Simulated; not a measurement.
CeO2: single-point calculation

The run: single-point calculation of CeO2 (Fm-3m, 3 atoms in the cell). Method and program: DFT PBEsol, scalar-relativistic, plane waves, PAW, no spin polarisation.

It belongs to a series of runs on one base structure; here: volume 13.011 Å³/atom.

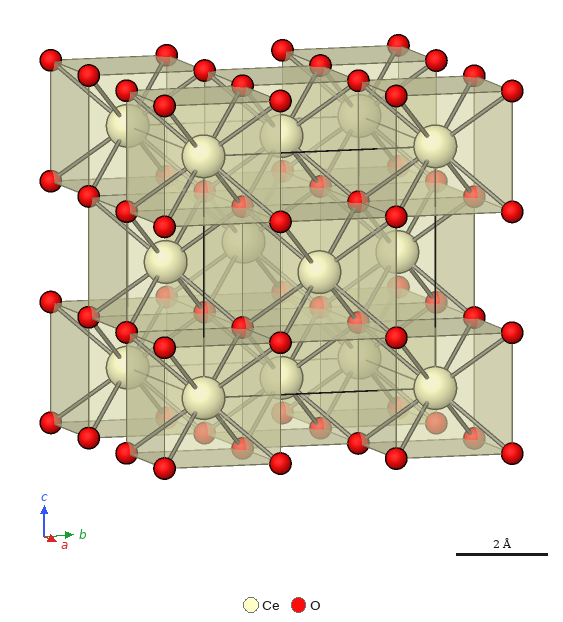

The input geometry (polyhedral view of the cell 4 times as large as that of the calculation, set on its symmetry axes, seen slightly off an axis; polyhedra are completed across the faces of the cell). An atom can appear more than once, as a periodic image.

Key numbers

```csv
quantity,value
outcome,converged
space group (tolerance 0.01 Å),Fm-3m (225)
electrons treated,24
free energy,−7611.9239 eV
Fermi energy,12.304 eV
gap on the k-point mesh,2.04 eV
pressure,1.45 GPa
largest force (length of the vector),under 0.001 eV/Å
hardware,"4 threads of Arm Neoverse V1, 24 GiB of memory available, shared host"
wall time,1 s (CPU time 3.2 s)
peak memory,0.35 GiB
```

Input
```yaml
crystal:
  lattice:
    - [0.0, 2.6923537808, 2.6923537808]
    - [2.6923537808, 0.0, 2.6923537808]
    - [2.6923537808, 2.6923537808, 0.0]
  atoms:
    - { symbol: Ce, position: [0.0, 0.0, 0.0] }
    - { symbol: O, position: [0.25, 0.25, 0.25] }
    - { symbol: O, position: [0.75, 0.75, 0.75] }
basis:
  ecutwfc: 420
  ecutrho_ratio: 4
kpoints:
  mp_grid: { grid: [10, 10, 10] }
hamiltonian:
  xc: pbesol
scf:
  occupations: { method: gaussian, width: 0.05 }
output:
  forces: true
  stress: true
  eigenvalues: true
```

Launch command:
```bash
dft run input.yaml --threads 4 --pin off --max-ram 8192MiB --backend cpu --events-out ev --progress --plain --runs-dir out
```

Output
```
band count auto-derived: 22 (N_el = 24.0; filled up to band 12; 16 by the electrons, moments and atoms)
Engine: dft, aarch64-unknown-linux-gnu
Pseudopotentials: kind: paw
Pseudopotential: Ce, paw, valence charge 12, recommended cutoff 420 eV (normal), Ce.paw
Pseudopotential: O, paw, valence charge 6, recommended cutoff 420 eV (normal), O.paw
Functional definition: PBEsol
  exchange = pbesol_x
  correlation = pbesol_c
Crystal: 3 atoms, lattice volume = 39.033 Å³
Basis set: ecut = 420 eV, 749 PW (Γ), exchange–correlation on 54×54×54 points (8 copies of the dense FFT grid, shifted against one another)
Bands: 22, of which v1, the nominal top of the filled ones, is band 12 counted from 1 (11 counted from 0)
Symmetry: 48 space group operations
Space group: Fm-3m (ITA 225), of the structure as read, at distance tolerance 3.4e-5 Å
k-points: 47 of 1000
Non-local potential: Ce, projectors of the file, l = 0: 3, l = 1: 2, l = 2: 2, l = 3: 3
Non-local potential: O, projectors of the file, l = 0: 2, l = 1: 2, l = 2: 1
PAW form: soft (Blöchl's): semilocal exchange-correlation on the pseudo side does not see the compensation charge
PAW frozen core: Ce, regenerated for the run's functional, and the local potential with it (the file was generated under x = pbe(κ = 0.804, μ = 0.2195149727645171), c = pbe(β = 0.06672455060314922))
PAW frozen core: O, regenerated for the run's functional, and the local potential with it (the file was generated under x = pbe(κ = 0.804, μ = 0.2195149727645171), c = pbe(β = 0.06672455060314922))
PAW one-centre angular grid: Ce, 590 points (default); XC on 64 Gauss nodes
PAW one-centre angular grid: O, 110 points (default); XC on 64 Gauss nodes
Initial density: superposition of atomic densities (neutral atoms: chi_scale 0, normalization atom), corrected by the library's trained network
Initial wavefunctions: pseudopotential atomic-orbital guess
Functional: x = pbesol(κ = 0.804, μ = 0.12345679012345678), c = pbesol(β = 0.046)
SCF iter   1: F=—  HF=-7611.945369 eV  |F-HF|=—  |Δ(HF+E_count)|=         —  Δρ=2.07e-2  dr2=1.56e-1  ethr=1.77e-3  ⟨swp⟩=5.9  Hψ=5142  notcnv=0
preconditioner: auto → none  [insulator: Δε(μ)=1.860 eV  Ē_g=11.787 eV  σ=0.050 eV  W_gap=1.00  n_scr=14 (ndim 8)  ℏωp=27.9 eV  f_vac=0.032  D(μ)=0.00/eV (n_scr^D=0)  ε∞_Penn≈6.6]
SCF iter   2: F=—  HF=-7612.053895 eV  |F-HF|=—  |Δ(HF+E_count)|=   1.09e-1  Δρ=4.44e-2  dr2=8.69e-1  ethr=6.52e-4  ⟨swp⟩=3.0  Hψ=2364  notcnv=0  defer=137  recentre
SCF iter   3: F=—  HF=-7611.924768 eV  |F-HF|=—  |Δ(HF+E_count)|=   1.29e-1  Δρ=4.45e-3  dr2=4.96e-3  ethr=6.52e-4  ⟨swp⟩=3.1  Hψ=1904  notcnv=0  defer=137
SCF iter   4: F=—  HF=-7611.924363 eV  |F-HF|=—  |Δ(HF+E_count)|=   4.05e-4  Δρ=3.12e-3  dr2=3.98e-3  ethr=2.07e-5  ⟨swp⟩=2.4  Hψ=1788  notcnv=0  defer=137
SCF iter   5: F=—  HF=-7611.925736 eV  |F-HF|=—  |Δ(HF+E_count)|=   1.37e-3  Δρ=5.43e-3  dr2=1.28e-2  ethr=1.66e-5  ⟨swp⟩=2.3  Hψ=1812  notcnv=0  defer=137  recentre
SCF iter   6: F=—  HF=-7611.923908 eV  |F-HF|=—  |Δ(HF+E_count)|=   1.83e-3  Δρ=1.37e-4  dr2=6.47e-6  ethr=1.66e-5  ⟨swp⟩=2.2  Hψ=1653  notcnv=0  defer=137
SCF iter   7: F=—  HF=-7611.923897 eV  |F-HF|=—  |Δ(HF+E_count)|=   1.08e-5  Δρ=8.31e-5  dr2=3.36e-6  ethr=2.70e-8  ⟨swp⟩=2.1  Hψ=1503  notcnv=0  defer=136
SCF iter   8: F=—  HF=-7611.923897 eV  |F-HF|=—  |Δ(HF+E_count)|=   3.59e-7  Δρ=2.63e-5  dr2=3.10e-7  ethr=1.40e-8  ⟨swp⟩=1.0  Hψ=897  notcnv=0  defer=136
SCF iter   9: F=-7611.923897 eV  HF=-7611.923897 eV  |F-HF|=1.81e-8  |Δ(HF+E_count)|=   2.95e-8  Δρ=6.53e-6  dr2=1.83e-8  ethr=4.17e-10  ⟨swp⟩=8.4  Hψ=4681  notcnv=0
SCF 1 converged in 9 iterations: F = -7611.923897 eV  dr2 = 1.83e-8
  greatest PAW one-centre occupation: 0.988 electrons in one spin orbital (limit 2), on the Ce atom at site 0 (counted from 0), in its partial waves of l = 0
```

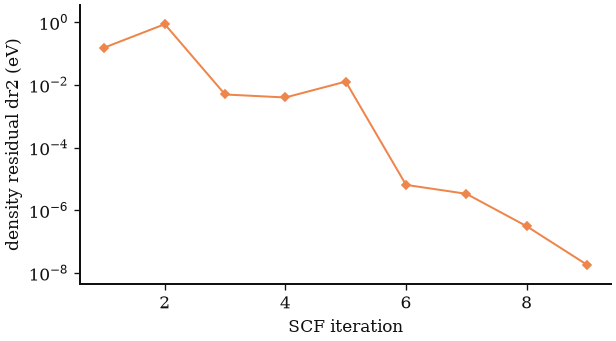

Convergence of the self-consistent field: density residual dr2 against the SCF iteration. The residual falls unevenly and jumps up by a factor of two or more 2 times on the way down.

```
SCF converged after 9 iterations
Free energy (F): -7611.923897 eV
Harris-Foulkes:  -7611.923897 eV  (|F-HF|=1.81e-8)
Internal energy: -7611.923897 eV  (E = F + TS)
E sigma→0 (E₀):  -7611.923897 eV
Fermi energy:    12.303696 eV
--- Per-component energies (eV) ---
  E_band       = 33.394452
  E_kinetic    = 739.354249
  E_local      = -907.795412  (includes V_loc(G=0)·N_el)
  E_nonlocal   = 33.985314
  E_hartree    = 321.927727
  E_xc         = -376.514322
  E_vxc        = -445.699308  (∫ρ·V_xc dr)
  E_paw        = -5685.306305  (= ΣΔE_a)
  E_vpaw       = -30.310603  (= ΣTr[D̂ρ^β])
  E_aug_tail   = 0.004914  (compensation charges beyond the density's cutoff)
  E_ewald      = -1737.876932
  E_core_change = 0.296871  (= ΣΔE_core)
  E_smearing   = -0.000000  (= −TS)
  E_closure    = -0.000000  (closes the sum)
  Σ components = -7611.923897   (vs F -7611.923897, Δ=0.00e0)
--- Forces (eV/Å), atoms counted from 1 ---
  atom   1  Ce    -0.00000000     0.00000000     0.00000000
  atom   2  O     -0.00000000    -0.00000000    -0.00000000
  atom   3  O     -0.00000000     0.00000000    -0.00000000
  max |Σ_I F_I| component: 3.70e-17 eV/Å
--- Stress (GPa, compression-positive) ---
        1.448697       0.000000      -0.000000
        0.000000       1.448697      -0.000000
       -0.000000      -0.000000       1.448697
  P = ⅓ Tr σ = 1.4487 GPa (14.487 kbar)
--- Band table (eV; the first three rows and the last of 47) ---
  k-point 0: bands = ["-21.0637", "-4.9875", "-4.0184", "-3.2615", "-3.2615", "-3.2615", "7.2774", "7.2774", "7.2774", "10.6496", "10.6496", "10.6496", "13.6620", "13.6620", "13.6620", "13.9467", "14.3530", "14.3530", "14.3530", "17.3217", "17.3217", "18.1584"]
  k-point 1: bands = ["-21.0423", "-5.3852", "-4.1019", "-3.2880", "-3.2880", "-2.8548", "7.3754", "7.3754", "7.5479", "10.5516", "10.6099", "10.6099", "13.6514", "13.6514", "13.6630", "13.9592", "14.2590", "14.2859", "14.2859", "17.4808", "17.4808", "18.4760"]
  k-point 2: bands = ["-20.9855", "-6.0728", "-4.3357", "-3.3558", "-3.3558", "-2.1045", "7.6247", "7.6247", "8.2428", "10.3423", "10.5222", "10.5222", "13.6168", "13.6168", "13.6655", "13.9661", "14.0686", "14.1800", "14.1800", "17.8059", "17.8059", "19.1295"]
  k-point 46: bands = ["-20.7526", "-7.0405", "-6.3850", "-3.9427", "-1.9572", "-0.9360", "8.0469", "9.1603", "10.1661", "10.2658", "10.5146", "10.5927", "13.4068", "13.5198", "13.5287", "13.7116", "13.8231", "13.8528", "14.5833", "17.5156", "18.9901", "20.1540"]
```
